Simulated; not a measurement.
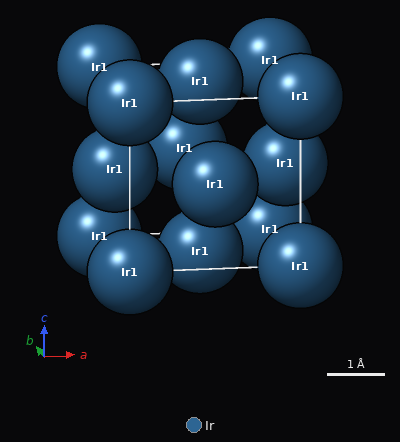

The input geometry (spheres-only view of the cell 4 times as large as that of the calculation, set on its symmetry axes, seen slightly off an axis; atoms are numbered from 1 in the order of the input). An atom can appear more than once, as a periodic image.

**Run report: Ir, single-point calculation**

Ir (Fm-3m, 1 atom in the cell), computed with DFT, r2SCAN, plane waves, PAW, no spin polarisation.

Some settings of this run were made unusual or wrong on purpose. Figures and captions count atoms from 1; the log counts them from 0 in places.

### Input file
```yaml
crystal:
  lattice:
    - [0.0, 1.53600087, 1.53600087]
    - [1.53600087, 0.0, 1.53600087]
    - [1.53600087, 1.53600087, 0.0]
  atoms:
    - { symbol: Ir, position: [0.0, 0.0, 0.0] }
basis:
  ecutwfc: 500
  ecutrho_ratio: 4
kpoints:
  mp_grid: { grid: [16, 16, 16] }
hamiltonian:
  xc: r2scan
scf:
  occupations: { method: gaussian, width: 0.05 }
  max_iter: 60
output:
  forces: true
  stress: true
```

Launch command:
```bash
dft run input.yaml --threads 4 --pin off --max-ram 9216MiB --backend cpu --events-out ev --progress --plain --runs-dir out
```

### The program's output
```
Engine: dft, aarch64-unknown-linux-gnu
Pseudopotentials: kind: paw
Pseudopotential: Ir, paw, valence charge 17, recommended cutoff 500 eV (meta_gga), Ir.paw
Functional definition: r2SCAN
  parameter k0 = 0.174
  parameter k1 = 0.065
  parameter a1 = 4.9479
  exchange = r2scan_x(k0 = k0, k1 = k1, a1 = a1)
  correlation = r2scan_c
Crystal: 1 atoms, lattice volume = 7.248 Å³
Basis set: ecut = 500 eV, 169 PW (Γ), exchange–correlation on 64×64×64 points (64 copies of the dense FFT grid, shifted against one another)
Bands: 13, of which v1, the nominal top of the filled ones, is band 9 counted from 1 (8 counted from 0)
Symmetry: 48 space group operations
Space group: Fm-3m (ITA 225), of the structure as read, at distance tolerance 1.9e-5 Å
k-points: 145 of 4096
Non-local potential: Ir, projectors of the file, l = 0: 3, l = 1: 2, l = 2: 2, l = 3: 1
PAW form: soft (Blöchl's): semilocal exchange-correlation on the pseudo side does not see the compensation charge
PAW frozen core: Ir, regenerated for the run's functional (the file was generated under x = pbe(κ = 0.804, μ = 0.2195149727645171), c = pbe(β = 0.06672455060314922))
PAW one-centre angular grid: Ir, 590 points (default); XC on 160 Gauss nodes
Initial density: superposition of atomic densities (neutral atoms: chi_scale 0, normalization atom), corrected by the library's trained network
Initial wavefunctions: pseudopotential atomic-orbital guess
Functional: x = r2scan, c = r2scan; τ floored in thin density (d = 2e-4 eV/Å³)
SCF iter   1: F=—  HF=-11939.881196 eV  |F-HF|=—  |Δ(HF+E_count)|=         —  Δρ=7.73e-1  dr2=2.20e1  dr2_τ=2.56e0  ethr=1.77e-3  ⟨swp⟩=5.8  Hψ=11665  notcnv=0
preconditioner: auto → none  [metal: Δε(μ)=0.008 eV  Ē_g=25.835 eV  σ=0.050 eV  W_gap=0.08  n_scr=0 (ndim 8)  ℏωp=41.4 eV  f_vac=0.000  D(μ)=0.57/eV (n_scr^D=8)]
SCF iter   2: F=—  HF=-11933.620188 eV  |F-HF|=—  |Δ(HF+E_count)|=    6.26e0  Δρ=2.75e-1  dr2=1.85e0  dr2_τ=8.44e-1  ethr=1.77e-3  ⟨swp⟩=3.3  Hψ=5775  notcnv=0  defer=83
SCF iter   3: F=—  HF=-11934.068642 eV  |F-HF|=—  |Δ(HF+E_count)|=   4.48e-1  Δρ=7.34e-2  dr2=1.01e-1  dr2_τ=1.23e-2  ethr=1.77e-3  ⟨swp⟩=2.8  Hψ=4269  notcnv=0  defer=81
SCF iter   4: F=—  HF=-11934.153563 eV  |F-HF|=—  |Δ(HF+E_count)|=   8.49e-2  Δρ=4.61e-3  dr2=4.47e-4  dr2_τ=1.17e-4  ethr=5.96e-4  ⟨swp⟩=2.7  Hψ=3106  notcnv=0  defer=81
SCF iter   5: F=—  HF=-11934.154122 eV  |F-HF|=—  |Δ(HF+E_count)|=   5.59e-4  Δρ=6.43e-4  dr2=1.33e-5  dr2_τ=1.42e-5  ethr=2.63e-6  ⟨swp⟩=2.2  Hψ=3038  notcnv=0  defer=81
SCF iter   6: F=—  HF=-11934.154121 eV  |F-HF|=—  |Δ(HF+E_count)|=   6.72e-7  Δρ=9.78e-5  dr2=2.59e-7  dr2_τ=4.18e-8  ethr=7.81e-8  ⟨swp⟩=2.8  Hψ=3044  notcnv=0  defer=81
SCF iter   7: F=-11934.154121 eV  HF=-11934.154121 eV  |F-HF|=1.36e-9  |Δ(HF+E_count)|=   6.66e-8  Δρ=8.61e-6  dr2=1.18e-9  dr2_τ=2.40e-10  ethr=5.88e-10  ⟨swp⟩=4.9  Hψ=6414  notcnv=0
SCF 1 converged in 7 iterations: F = -11934.154121 eV  dr2 = 1.18e-9
  greatest PAW one-centre occupation: 1.031 electrons in one spin orbital (limit 2), on the Ir atom at site 0 (counted from 0), in its partial waves of l = 1
SCF converged after 7 iterations
Free energy (F): -11934.154121 eV
Harris-Foulkes:  -11934.154121 eV  (|F-HF|=1.36e-9)
Internal energy: -11934.153650 eV  (E = F + TS)
E sigma→0 (E₀):  -11934.153886 eV
Entropy (-TS):   -0.000471 eV (-0.471 meV/atom)
Fermi energy:    55.649327 eV
--- Per-component energies (eV) ---
  E_band       = 326.744528
  E_kinetic    = 690.037174
  E_local      = -285.523804  (includes V_loc(G=0)·N_el)
  E_nonlocal   = 88.709026
  E_hartree    = 211.707111
  E_xc         = -271.790480
  E_vxc        = -357.427249  (∫ρ·V_xc dr)
  E_paw        = -9261.526296  (= ΣΔE_a)
  E_vpaw       = -254.490988  (= ΣTr[D̂ρ^β])
  E_aug_tail   = -0.000032  (compensation charges beyond the density's cutoff)
  E_vtau       = 22.026453  (kinetic-family band-sum trace: ∫τ·v_τ [+ j·A + Jᵃ·Aᵃ] dr)
  E_ewald      = -3105.449455
  E_core_change = -0.316894  (= ΣΔE_core)
  E_smearing   = -0.000471  (= −TS)
  E_closure    = 0.000000  (closes the sum)
  Σ components = -11934.154121   (vs F -11934.154121, Δ=0.00e0)
--- Forces (eV/Å), atoms counted from 1 ---
  atom   1  Ir    -0.00000000     0.00000000    -0.00000000
  max |Σ_I F_I| component: 3.39e-32 eV/Å
--- Stress (GPa, compression-positive) ---
     1251.738431      -0.000000      -0.000000
        0.000000    1251.738431       0.000000
        0.000000      -0.000000    1251.738431
  P = ⅓ Tr σ = 1251.7384 GPa (12517.384 kbar)
```

### Outcome

```json
{"quantity": "outcome", "value": "converged"}
{"quantity": "space group (tolerance 0.01 Å)", "value": "Fm-3m (225)"}
{"quantity": "electrons treated", "value": "17"}
{"quantity": "free energy", "value": "−11934.1541 eV"}
{"quantity": "Fermi energy", "value": "55.649 eV"}
{"quantity": "pressure", "value": "1251.74 GPa"}
{"quantity": "largest force (length of the vector)", "value": "under 0.001 eV/Å"}
{"quantity": "hardware", "value": "4 threads of Arm Neoverse V1, 24 GiB of memory available, shared host"}
{"quantity": "wall time", "value": "0.94 s (CPU time 2.9 s)"}
{"quantity": "peak memory", "value": "0.28 GiB"}
```

A setting was made wrong on purpose: a lattice far too small (`crystal.lattice`). The atoms are squeezed together and the pressure is enormous. The run converged all the same; its numbers are those of the faulty input and shouldn't be used.
